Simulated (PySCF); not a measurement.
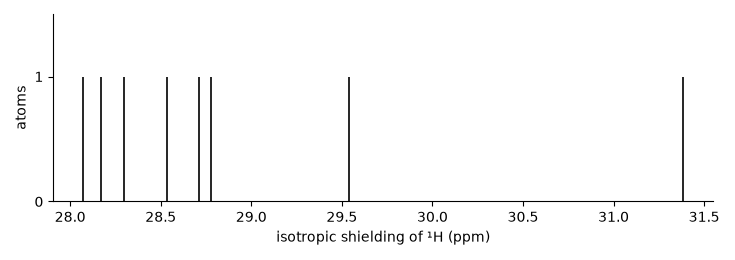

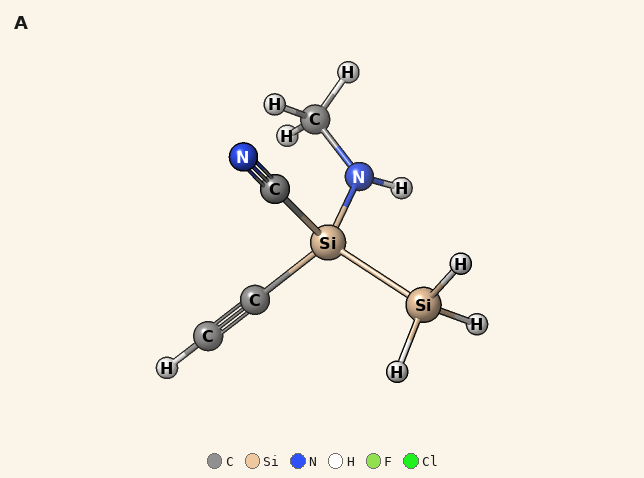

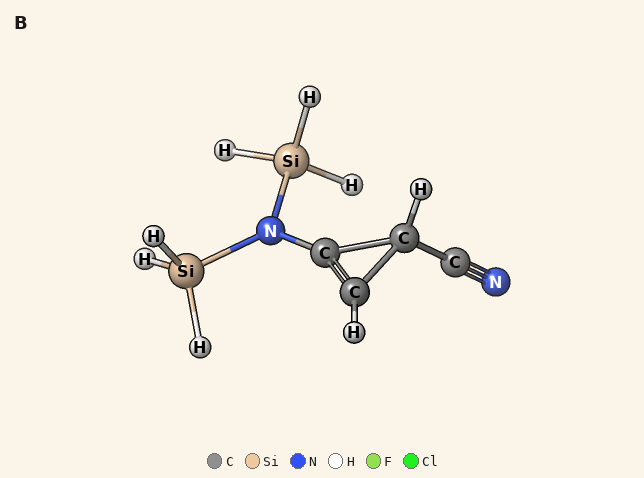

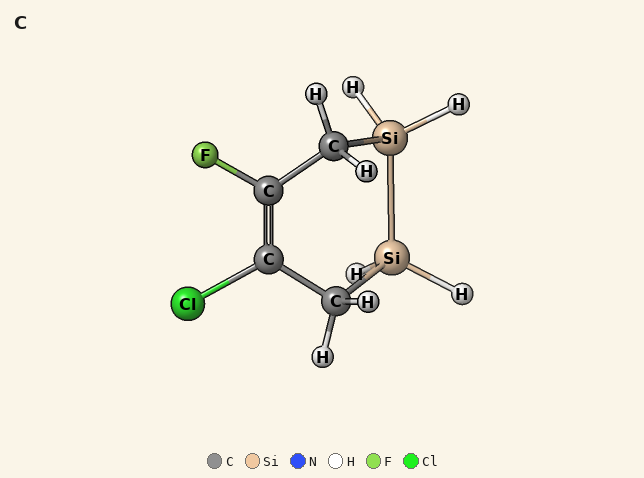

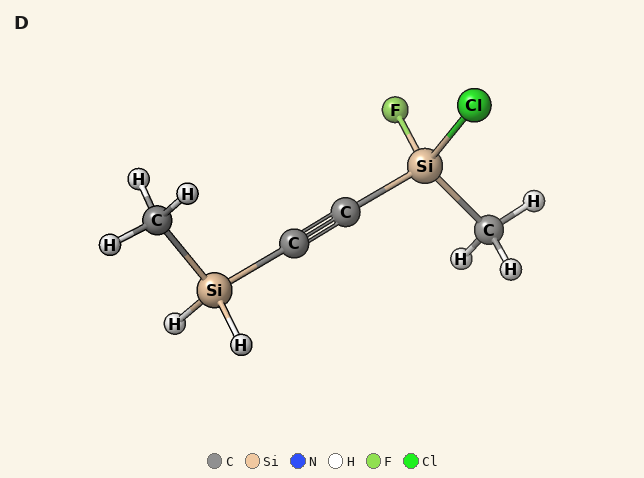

The sticks are computed shieldings of one of the molecules, for one fixed geometry (GFN2-xTB) with near-equal lines merged to their mean. Low shielding means a high chemical shift. Method: GIAO PBE0/pcSseg-1 NMR shielding, non-relativistic, gas phase (PySCF 2.14.0).

**Match the spectrum to a structure.**

A, `C#C[Si@]([SiH3])(C#N)NC`. Its 8 H atoms give lines at 28.07, 28.17, 28.30, 28.53, 28.71, 28.78, 29.54, 31.38 ppm.

The geometry is semi-empirical. Around Si such bond lengths and angles can be off by a tenth of an ångström or more and by several degrees, and values that hang on the shape move with them.

Time and hardware: 4 timed runs behind this (PBE0/pcSseg-1 NMR shielding; inputs of 16 atoms) took 56 to 70 s of wall time each, on one thread of Arm Neoverse N1. The hosts were shared with other jobs.
